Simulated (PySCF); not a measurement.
# C₅H₅FO: NMR shielding calculation

C₅H₅FO, computed with GIAO PBE0/pcSseg-1 NMR shielding, non-relativistic, gas phase (PySCF 2.14.0).

The geometry comes from this level: GFN2-xTB. Figures and captions count atoms from 1; the log counts them from 0 in places.

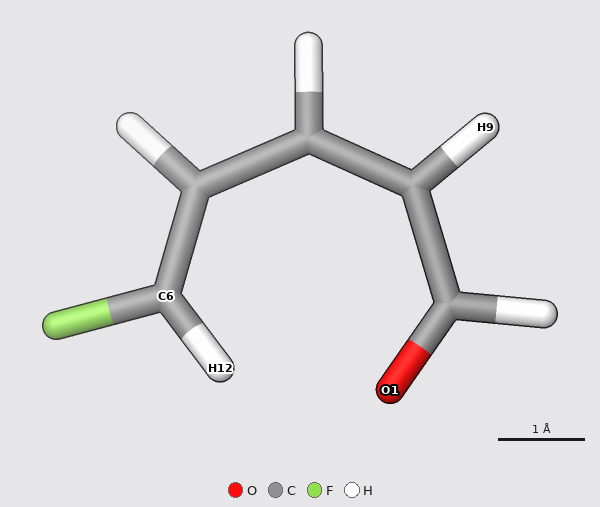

The structure as given in the input (stick view, seen at a tilt; atoms are numbered from 1 in the order of the input). Bond lengths as drawn: C–C 1.33 to 1.45 Å, C–F 1.34 Å, C–H 1.08 to 1.11 Å and C–O 1.21 Å.

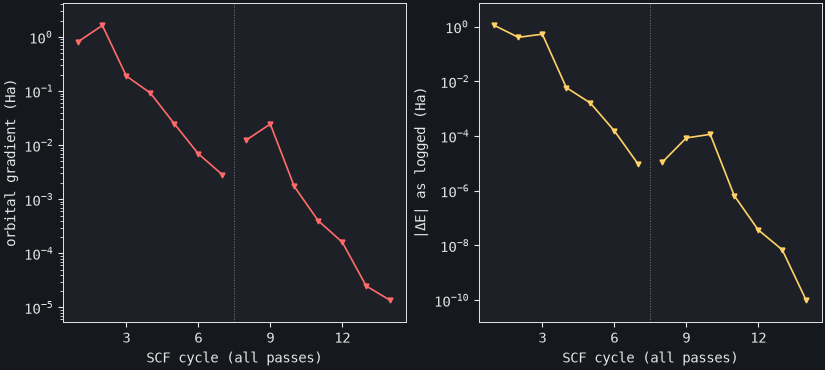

Convergence of the self-consistent field: orbital gradient and size of the energy change against the SCF cycle. The dotted line marks the change from a coarse to the final integration grid. The first 7 cycles use a coarse grid, the final grid takes over at cycle 8, and the field converges after 14 cycles in all.

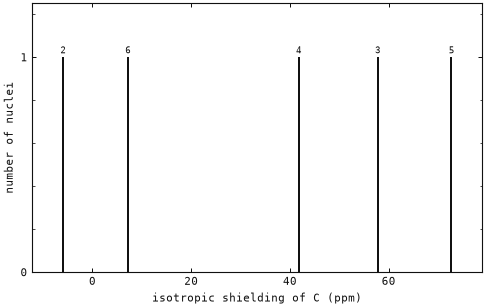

Isotropic shieldings of the carbon nuclei in this fixed geometry, labelled by atom number; shielding grows to the right, so chemical shift grows to the left. The least shielded is C2 (−6.0 ppm), the most shielded C5 (72.7 ppm).

The input and output of the run follow.

Input file:
```
{"job": {"xc": "PBE0", "basis": "pcSseg-1", "kind": "nmr", "pop": false}, "charge": 0, "multiplicity": 1}
O     -0.625130    -1.623223    -1.155101
C     -1.342398    -0.649940    -1.147547
C     -1.108780     0.646515    -0.532092
C     -0.137036     1.064720     0.310607
C      0.996784     0.402429     0.892853
C      1.470374    -0.814909     0.617379
F      2.549205    -1.265143     1.263683
H     -2.319272    -0.689003    -1.668948
H     -1.867758     1.375942    -0.785450
H     -0.228226     2.094239     0.640757
H      1.534083     0.981098     1.634222
H      1.079352    -1.523410    -0.096389
```

The first line tells a small driver script what to run in PySCF; the rest is the geometry in Å.

Command:
```bash
OMP_NUM_THREADS=1 python <driver script> task.json out
```

Output:
```
coarse grid: 10704 points
cycle   1  E = -367.9106887010  dE =  1.112e+00  |g| = 8.248e-01  |ddm| = 3.228e+00
cycle   2  E = -367.5031908481  dE =  4.075e-01  |g| = 1.638e+00  |ddm| = 2.484e+00
cycle   3  E = -368.0363940085  dE = -5.332e-01  |g| = 1.900e-01  |ddm| = 1.990e+00
cycle   4  E = -368.0422988463  dE = -5.905e-03  |g| = 9.217e-02  |ddm| = 2.196e-01
cycle   5  E = -368.0439201294  dE = -1.621e-03  |g| = 2.488e-02  |ddm| = 8.577e-02
cycle   6  E = -368.0440760951  dE = -1.560e-04  |g| = 6.931e-03  |ddm| = 2.619e-02
cycle   7  E = -368.0440853512  dE = -9.256e-06  |g| = 2.848e-03  |ddm| = 7.448e-03
final grid: 105712 points
cycle   8  E = -368.1024035668  dE = -1.103e-05  |g| = 1.243e-02  |ddm| = 2.918e-02
cycle   9  E = -368.1023182236  dE =  8.534e-05  |g| = 2.457e-02  |ddm| = 2.896e-02
cycle  10  E = -368.1024334994  dE = -1.153e-04  |g| = 1.726e-03  |ddm| = 2.101e-02
cycle  11  E = -368.1024341635  dE = -6.641e-07  |g| = 3.999e-04  |ddm| = 1.815e-03
cycle  12  E = -368.1024342005  dE = -3.705e-08  |g| = 1.611e-04  |ddm| = 4.581e-04
cycle  13  E = -368.1024342075  dE = -6.938e-09  |g| = 2.488e-05  |ddm| = 1.606e-04
cycle  14  E = -368.1024342076  dE = -9.811e-11  |g| = 1.351e-05  |ddm| = 3.072e-05
converged SCF energy = -368.1024342076

GIAO shielding tensors (ppm)
atom      isotropic    diamagn.    paramagn.     s11        s22        s33       span
  0 O     -324.642     404.386    -729.028   -954.777   -383.890    364.743   1319.520
  1 C       -5.989     244.589    -250.578    -95.868    -23.877    101.779    197.647
  2 C       57.746     261.025    -203.280    -41.975     75.042    140.170    182.145
  3 C       41.741     254.227    -212.486    -70.623     31.091    164.756    235.379
  4 C       72.698     254.917    -182.218    -26.378     89.201    155.272    181.650
  5 C        7.150     254.585    -247.434    -99.144     44.080     76.515    175.659
  6 F      256.122     471.799    -215.677    154.149    212.427    401.788    247.639
  7 H       21.789      26.654      -4.866     19.309     22.033     24.024      4.715
  8 H       25.437      31.625      -6.187     22.810     24.480     29.022      6.212
  9 H       25.220      30.504      -5.284     22.256     24.823     28.581      6.325
 10 H       25.411      29.640      -4.230     22.909     24.343     28.980      6.071
 11 H       21.453      30.796      -9.343     17.274     21.347     25.736      8.462
```

Results in brief:

```tsv
quantity	value
outcome	converged
total energy	−368.102434 hartree
HOMO	−7.23 eV
LUMO	−2.44 eV
dipole moment	2.90 D
isotropic shielding, O	−324.6 ppm
isotropic shielding, C	−6.0 to 72.7 ppm
isotropic shielding, F	256.1 ppm
isotropic shielding, H	21.5 to 25.4 ppm
hardware	1 CPU thread, shared host
wall time	11 s
peak memory	0.74 GiB
```

Hardware used: one thread of Arm Neoverse V1. The machine was shared with other jobs.
